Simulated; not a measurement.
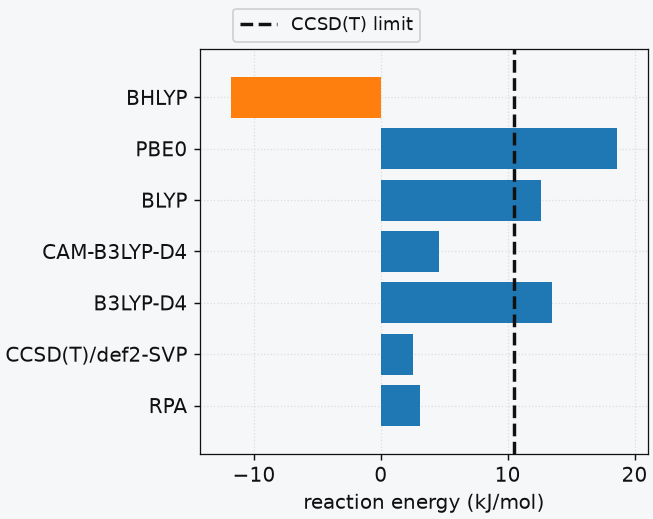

Electronic reaction energy of CH₇BGeO (B[CH](O)[GeH3]) + H₂ ([H][H]) → CH₆GeO (O[CH2][GeH3]) + BH₃ (B) (SMILES in brackets) at several levels (functionals in def2-TZVPP unless a basis is named), isolated molecules at PBE0-D4 triple-zeta geometries, minima by their frequencies, no zero-point or thermal terms. The line is frozen-core CCSD(T) at the basis limit (MP2 extrapolated from triple and quadruple zeta, plus CCSD(T) less MP2 in a smaller set). RPA holds a correlation term that converges slowly with the basis, so part of the distance to the limit is basis error. No dispersion term is added to BHLYP, PBE0 and BLYP. The distance of CCSD(T)/def2-SVP to the limit includes basis error.

What range do the values span, the line included?

From −11.8 kJ/mol (BHLYP) to 18.6 kJ/mol (PBE0).

Give the values.

| level | kJ/mol | less CCSD(T) limit |
| --- | --- | --- |
| BHLYP | −11.8 | −22.3 |
| PBE0 | 18.6 | 8.1 |
| BLYP | 12.7 | 2.2 |
| CAM-B3LYP-D4 | 4.6 | −5.9 |
| B3LYP-D4 | 13.5 | 3.0 |
| CCSD(T)/def2-SVP | 2.5 | −8.0 |
| RPA | 3.1 | −7.4 |
| CCSD(T) limit | 10.5 | 0.0 |

Known limits of this run: no scalar relativity up to krypton; outer-core shells are correlated without core-valence functions, which makes the correlated values less sure.
